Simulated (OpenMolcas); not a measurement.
Single-point calculation, with input and output: CH3F2Si (part 1 of 3)

System: CH3F2Si, multiplicity 2, SMILES C[Si](F)F.
Method: HF/ANO-R0, ROHF, sfX2C (OpenMolcas 26.06).

The geometry comes from this level: PBE0-D4/def2-TZVP.

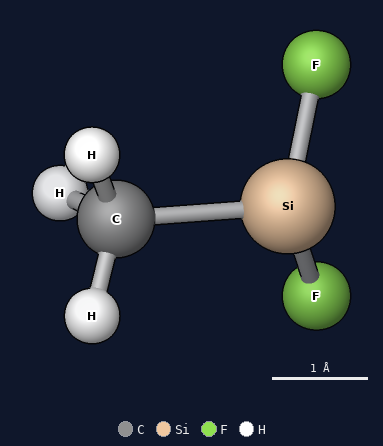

*The structure (ball-and-stick view, seen at a tilt).*

Bond lengths as drawn: C–H 1.09 Å, C–Si 1.86 Å and F–Si 1.60 Å.

**Input file**
```
&GATEWAY
Coord = input.xyz
Basis = ANO-R0
Group = NoSym
&SEWARD
&SCF
UHF
Spin = 2
PrOrbitals = 0
&RASSCF
FileOrb = $Project.UnaOrb
Spin = 2
Nactel = 1 0 0
Inactive = 20
Ras2 = 1
OutOrbitals = Canonical
OrbListing = Nothing
```

**File input.xyz**
```
7

C     -0.274200     0.729000    -0.218000
Si     0.785100    -0.790400    -0.045500
F      1.077400    -1.037600     1.505800
F     -0.050900    -2.056800    -0.546000
H     -0.539200     0.893800    -1.263500
H      0.252700     1.607700     0.157300
H     -1.189800     0.586300     0.364200
```

Run on 1 thread of Intel Xeon @ 2.90GHz (Ice Lake), 64 GiB of memory available, shared host.

Command:
```bash
export MOLCAS_MEM=1860
pymolcas step1.input > step1.log
```

**What the program printed**
```
--- Start Module: gateway ---

                                              &GATEWAY

                       available to each process: 1.9 GB of memory, 1 thread

++    Symmetry information:
      ---------------------

                    Character Table for C1

                             E
                    a        1  x, y, xy, Rz, z, xz, Ry, yz, Rx, I
--

++    Basis set information:
      ----------------------

      Basis set label: C.ANO-R...2S1P.

      Electronic valence basis set:
      ------------------
      Associated Effective Charge   6.000000 au
      Associated Actual Charge      6.000000 au
      Nuclear Model: Finite nucleus - Gaussian distribution
        Gaussian exponent, Xi/bohr**(-2):  6.80775E+08

      Shell  nPrim  nBasis  Cartesian Spherical Contaminant
         s      12       2        X
         p       7       1        X

      Basis set label: SI.ANO-R...3S2P.

      Electronic valence basis set:
      ------------------
      Associated Effective Charge  14.000000 au
      Associated Actual Charge     14.000000 au
      Nuclear Model: Finite nucleus - Gaussian distribution
        Gaussian exponent, Xi/bohr**(-2):  4.34677E+08

      Shell  nPrim  nBasis  Cartesian Spherical Contaminant
         s      16       3        X
         p      11       2        X

      Basis set label: F.ANO-R...2S1P.

      Electronic valence basis set:
      ------------------
      Associated Effective Charge   9.000000 au
      Associated Actual Charge      9.000000 au
      Nuclear Model: Finite nucleus - Gaussian distribution
        Gaussian exponent, Xi/bohr**(-2):  5.35469E+08

      Shell  nPrim  nBasis  Cartesian Spherical Contaminant
         s      13       2        X
         p       8       1        X

      Basis set label: H.ANO-R...1S.

      Electronic valence basis set:
      ------------------
      Associated Effective Charge   1.000000 au
      Associated Actual Charge      1.000000 au
      Nuclear Model: Finite nucleus - Gaussian distribution
        Gaussian exponent, Xi/bohr**(-2):  2.12482E+09

      Shell  nPrim  nBasis  Cartesian Spherical Contaminant
         s       7       1        X
--

++    Molecular structure info:
      -------------------------

                    ************************************************
                    **** Cartesian Coordinates / bohr, angstrom ****
                    ************************************************

     Center  Label                x              y              z                     x              y              z
        1      C1              -0.518163       1.377610      -0.411960             -0.274200       0.729000      -0.218000
        2      SI2              1.483624      -1.493640      -0.085983              0.785100      -0.790400      -0.045500
        3      F3               2.035991      -1.960780       2.845550              1.077400      -1.037600       1.505800
        4      F4              -0.096187      -3.886789      -1.031790             -0.050900      -2.056800      -0.546000
        5      H5              -1.018940       1.689037      -2.387669             -0.539200       0.893800      -1.263500
        6      H6               0.477534       3.038113       0.297254              0.252700       1.607700       0.157300
        7      H7              -2.248396       1.107946       0.688238             -1.189800       0.586300       0.364200

                    ***************************************
                    *    InterNuclear Distances / bohr    *
                    ***************************************

               1 C1            2 SI2           3 F3            4 F4            5 H5            6 H6
    1 C1       0.000000
    2 SI2      3.515322        0.000000
    3 F3       5.317887        3.019472        0.000000
    4 F4       5.317532        3.019523        4.825915        0.000000
    5 H5       2.061841        4.657255        7.073920        5.812032        0.000000
    6 H6       2.061957        4.657882        5.823360        7.074586        3.356821        0.000000
    7 H7       2.068058        4.614720        5.694475        5.704199        3.363099        3.362901

               7 H7
    7 H7       0.000000

                    *******************************************
                    *    InterNuclear Distances / angstrom    *
                    *******************************************

               1 C1            2 SI2           3 F3            4 F4            5 H5            6 H6
    1 C1       0.000000
    2 SI2      1.860228        0.000000
    3 F3       2.814105        1.597836        0.000000
    4 F4       2.813917        1.597863        2.553764        0.000000
    5 H5       1.091079        2.464513        3.743357        3.075595        0.000000
    6 H6       1.091140        2.464845        3.081590        3.743710        1.776353        0.000000
    7 H7       1.094369        2.442005        3.013386        3.018532        1.779675        1.779571

               7 H7
    7 H7       0.000000

                    **************************************
                    *    Valence Bond Angles / degree    *
                    **************************************
                          Atom centers                 Phi
                      5 H5       1 C1       6 H6       108.98
                      5 H5       1 C1       7 H7       109.04
                      6 H6       1 C1       7 H7       109.03
--

            Nuclear Potential Energy            171.90283263 au

--- Stop Module: gateway /rc=_RC_ALL_IS_WELL_ ---

--- Start Module: seward ---

                                              &SEWARD

                       available to each process: 1.9 GB of memory, 1 thread

               SEWARD will generate:
                  Multipole Moment integrals up to order  2
                  Kinetic Energy integrals
                  Nuclear Attraction integrals (finite nuclei - Gaussian type)
                  One-Electron Hamiltonian integrals
                  Velocity integrals
                  Relativistic X2C integrals
                  Orbital angular momentum around (  0.8560  -1.6108   0.3172 )
                  Velocity quadrupole around (  0.8560  -1.6108   0.3172 )
                  Atomic mean-field integrals
                  Two-Electron Repulsion integrals

                   Integrals are discarded if absolute value <: 1.00E-14
                   Integral cutoff threshold is set to       <: 1.00E-16

            Nuclear Potential Energy            171.90283263 au

      Basis set specifications :
      Symmetry species         a
      Basis functions           27

--- Stop Module: seward /rc=_RC_ALL_IS_WELL_ ---
--- Module seward spent 1 second ---

--- Start Module: scf ---

                                                &SCF

                       available to each process: 1.9 GB of memory, 1 thread

++    Input section:
      --------------

      Header of the integral files:

      Cartesian coordinates in angstrom:
      -----------------------------------------------------
      No.  Label        X            Y            Z
      -----------------------------------------------------
       1   C1        -0.27420000   0.72900000  -0.21800000
       2   SI2        0.78510000  -0.79040000  -0.04550000
       3   F3         1.07740000  -1.03760000   1.50580000
       4   F4        -0.05090000  -2.05680000  -0.54600000
       5   H5        -0.53920000   0.89380000  -1.26350000
       6   H6         0.25270000   1.60770000   0.15730000
       7   H7        -1.18980000   0.58630000   0.36420000
      -----------------------------------------------------
      Nuclear repulsion energy =  171.90283263
--

++    Orbital specifications:
      -----------------------

      Symmetry species               1
                                     a
      Frozen orbitals                0
      Occupied orbitals alpha       21
      Occupied orbitals beta        20
      Secondary orbitals alpha       6
      Secondary orbitals beta        7
      Deleted orbitals               0
      Total number of orbitals      27
      Number of basis functions     27
--

      Molecular charge                           0.000

++    Optimization specifications:
      ----------------------------

      SCF Algorithm: Conventional USCF
      D(i)-D(i-1) density differences are used
      Number of density matrices in core                 5
      Maximum number of NDDO SCF iterations            400
      Maximum number of HF SCF iterations              400
      Threshold for SCF energy change             1.00E-09
      Threshold for density matrix                1.00E-04
      Threshold for Fock matrix                   1.50E-04
      Threshold for linear dependence             1.00E-09
      Threshold at which DIIS is turned on        1.50E-01
      Maximum depth in the DIIS procedure                5
      Maximum depth in the BFGS Hessian update          30
      Threshold at which QNR/C2DIIS is turned on  7.50E-02
      Threshold for Norm(delta) (QNR/C2DIIS)      1.00E-03
      All orbitals punched on: UHFORB
--

      Input vectors read from INPORB
      Orbital file label: *Guess orbitals

++ Convergence information
                               UHF SCF        iterations: Energy and convergence statistics

Iter     Tot. SCF        One-elec.       Two-elec.     Energy      Max Dij or  Max Fij      DNorm      TNorm      AccCon     Time
         Energy          Energy          Energy        Change      Delta Norm                                                in Sec.
   1  -527.285527061 -1080.663914031   381.475554340   0.00E+00    4.64E-01*   1.42E-01*    9.01E+00   9.77E+01   None         0.
   2  -527.688018631 -1077.381710009   377.790858746  -4.02E-01*   1.34E-01*   5.72E-02*    2.88E+00   9.74E+01   EDIIS        0.
   3  -527.722766631 -1077.299057880   377.673458619  -3.47E-02*   5.34E-02*   2.97E-02*    9.26E-01   9.74E+01   c2DIIS       0.
   4  -527.728696082 -1077.453247269   377.821718556  -5.93E-03*   7.09E-02*   9.11E-03*    2.91E-01   9.74E+01   QNRc2DIIS    0.
   5  -527.729769792 -1077.331105021   377.698502598  -1.07E-03*   4.23E-02*   5.24E-03*    1.60E-01   9.74E+01   QNRc2DIIS    0.
   6  -527.730119048 -1077.345214205   377.712262526  -3.49E-04*   2.08E-02*   1.99E-03*    8.61E-02   9.74E+01   QNRc2DIIS    0.
   7  -527.730170818 -1077.346455267   377.713451818  -5.18E-05*   1.12E-02*   8.38E-04*    4.11E-02   9.74E+01   QNRc2DIIS    0.
   8  -527.730182203 -1077.342137809   377.709122974  -1.14E-05*   4.19E-03*   2.41E-04*    2.18E-02   9.74E+01   QNRc2DIIS    0.
   9  -527.730183524 -1077.339723736   377.706707581  -1.32E-06*   4.42E-04    5.29E-05     8.63E-03   9.74E+01   QNRc2DIIS    0.
  10  -527.730183569 -1077.340098330   377.707082129  -4.55E-08*   4.49E-04    2.83E-05     8.67E-04   9.74E+01   QNRc2DIIS    0.
  11  -527.730183591 -1077.340211676   377.707195454  -2.14E-08*   9.17E-05    7.42E-06     8.41E-04   9.74E+01   QNRc2DIIS    0.
  12  -527.730183592 -1077.340228098   377.707211875  -1.36E-09*   5.45E-05    4.09E-06     1.89E-04   9.74E+01   QNRc2DIIS    0.
  13  -527.730183592 -1077.340181675   377.707165451  -2.98E-10    1.16E-05    8.96E-07     1.11E-04   9.74E+01   QNRc2DIIS    0.

       Convergence after  13 Iterations
--

 *****************************************************************************************************************************
 *                                             SCF/KS-DFT Program, Final results                                             *
 *                                                       Final Results                                                       *
 *****************************************************************************************************************************

::    Total SCF energy                               -527.7301835925
      One-electron energy                           -1077.3401816748
      Two-electron energy                             377.7071654512
      Nuclear repulsion energy                        171.9028326312
      Kinetic energy (interpolated)                   538.3313360929
      Virial theorem                                    0.9803073836
      Total spin, S(S+1)                                0.7590158462
      Total spin, S                                     0.5044978080
      Max non-diagonal density matrix element           0.0000046362
      Max non-diagonal Fock matrix element              0.0000006966

      No orbitals printed

++    Static properties:
      ------------------

      LoProp Charges per center

                   C1       SI2      F3       F4       H5       H6       H7
      Nuclear      6.0000  14.0000   9.0000   9.0000   1.0000   1.0000   1.0000
      Electronic  -6.9436 -13.1898  -9.2619  -9.2619  -0.7775  -0.7775  -0.7879

      Total       -0.9436   0.8102  -0.2619  -0.2619   0.2225   0.2225   0.2121
--

      No orbitals printed

++    Molecular charges:
      ------------------

      Mulliken charges per centre
      ---------------------------

                            C1                      SI2                     F3                      F4                      H5                      H6
                     alpha        beta       alpha        beta       alpha        beta       alpha        beta       alpha        beta       alpha        beta
      Total        3.5896      3.5296      6.8086      6.1360      4.7365      4.6107      4.7366      4.6106      0.3670      0.3764      0.3669      0.3764
      Total              7.1192                 12.9446                  9.3472                  9.3472                  0.7433                  0.7433

      Charge           -1.1192                  1.0554                 -0.3472                 -0.3472                  0.2567                  0.2567

                            H7
                     alpha        beta
      Total        0.3948      0.3604
      Total              0.7552

      Charge            0.2448

      Total electronic charge=   41.000000

      Total            charge=   -0.000000
--

++    Static properties:
      ------------------

      LoProp Charges per center

                   C1       SI2      F3       F4       H5       H6       H7
      Nuclear      6.0000  14.0000   9.0000   9.0000   1.0000   1.0000   1.0000
      Electronic  -6.9436 -13.1898  -9.2619  -9.2619  -0.7775  -0.7775  -0.7879

      Total       -0.9436   0.8102  -0.2619  -0.2619   0.2225   0.2225   0.2121
--

++    Natural Bond Order analysis
      ---------------------------
      Based on LoProp computed density
      -------------------------------------------------------------------------------------
      Atom A       Atom B       Bond Order
      -------------------------------------------------------------------------------------
      NBO located      0.997 non-bonded electrons on atom C1
      NBO located      0.995 non-bonded electrons on atom SI2
      NBO located      1.000 non-bonded electrons on atom SI2
      NBO located      0.999 non-bonded electrons on atom SI2
      NBO located      0.998 non-bonded electrons on atom SI2
      NBO located      0.998 non-bonded electrons on atom SI2
      NBO located      0.999 non-bonded electrons on atom F3
      NBO located      0.988 non-bonded electrons on atom F3
      NBO located      0.962 non-bonded electrons on atom F3
      NBO located      0.999 non-bonded electrons on atom F4
      NBO located      0.979 non-bonded electrons on atom F4
      The remaining   10.651 electrons are to be considered as diffuse
--

++    Molecular orbitals:
      -------------------

      Title: Natural orbitals

      Molecular orbitals for symmetry species 1: a

          Orbital            1         2         3         4         5         6         7         8         9        10
          Energy          -69.1058  -25.9226  -25.9225  -11.2487   -6.3077   -4.3832   -4.3863   -4.3779   -1.4851   -1.4614
          Occ. No.          2.0000    2.0000    2.0000    2.0000    2.0000    2.0000    2.0000    2.0000    2.0000    2.0000
```

The OpenMolcas run behind this (7 atoms in its input) took 3.9 s (wall time) on one thread of Intel Xeon Platinum 8375C (Ice Lake). The machine was shared, so the time is rough.
